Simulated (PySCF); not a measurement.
C₂H₁₃NSi₃

```xyz
19

C    -1.5505   -2.0725    0.2493
Si   -1.8900   -0.2789   -0.2786
Si    0.1277    0.8038   -0.7127
C    -0.1466    2.6870   -0.5787
Si    1.9577    0.2621    0.6062
N     1.9425   -1.4647    0.6996
H    -2.4583   -2.5802    0.5611
H    -1.1199   -2.6460   -0.5668
H    -0.8488   -2.1092    1.0772
H    -2.8259   -0.3350   -1.4162
H    -2.6638    0.3562    0.8029
H     0.4815    0.5903   -2.1409
H    -0.4391    2.9723    0.4281
H     0.7551    3.2401   -0.8251
H    -0.9291    3.0223   -1.2526
H     3.2510    0.8088    0.1401
H     1.8595    0.6627    2.0158
H     1.9096   -1.9956   -0.1557
H     2.5776   -1.9142    1.3395
```

Geometry: GFN2-xTB.

These are results of PBE0/pcSseg-1, SCF density, gas phase, non-relativistic in PySCF, not measurements.

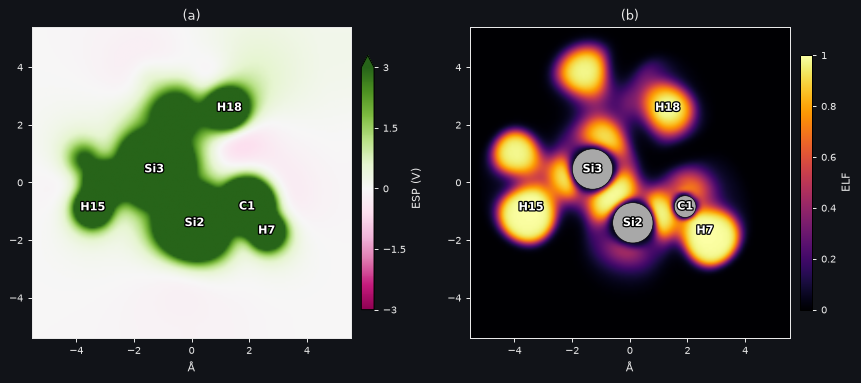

Figure 1. (a) electrostatic potential; (b) electron localisation function on the plane of atoms C1, Si2 and Si3. Grey discs cover the atomic cores in the ELF map.

### Describe what can be read from this map.

- The section cuts through C, Si and H sites.
- C–Si (1.90 Å): the ELF peaks at about 0.95 between the atoms; localised, covalent bonding.
- Si–Si (2.33 Å): the ELF peaks at about 1 between the atoms: localised, covalent bonding.
- C–H (1.09 Å): the ELF climbs to about 1 towards the hydrogen, as it does in any bond to H; an ordinary covalent bond to hydrogen.
- In this plane, outside the dense part of the molecule, the potential is most negative (−0.6 V) near H18.

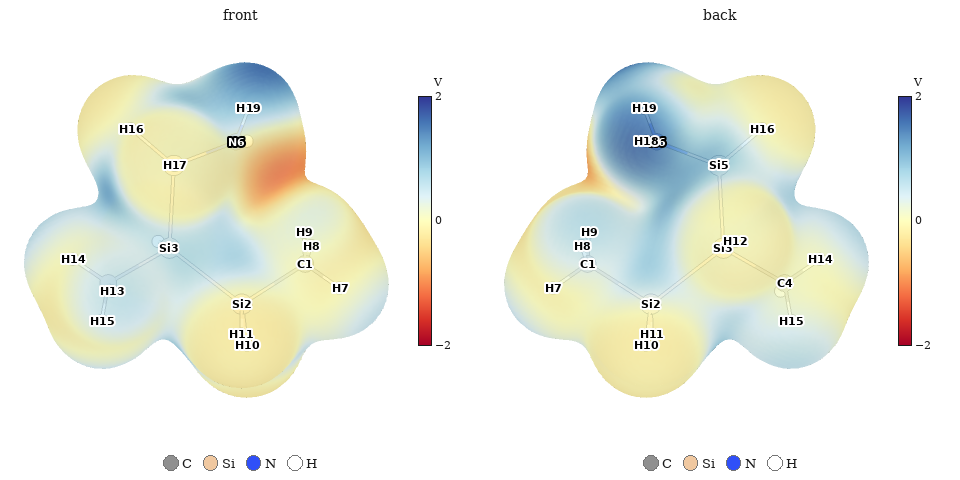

Figure 2. The electrostatic potential painted on the density surface at 0.002 e/bohr³, seen from the front and from behind; red is negative and blue positive.

### Which sites attract a positive test charge, and which a negative one?

A positive charge is drawn to the negative regions and a negative charge to the positive ones. The most negative region (about −1.0 V) lies over N6, the most positive (about +1.6 V) over H18 and H19.

### How polar is the molecule by this calculation?

Its dipole moment is 1.26 D.

Timing: the PBE0/pcSseg-1 NMR shielding run behind this (19 atoms in its input) took 36 s of wall time on one thread of Arm Neoverse V2, with a peak memory of 0.77 GiB. The host was shared, so the time is rough.
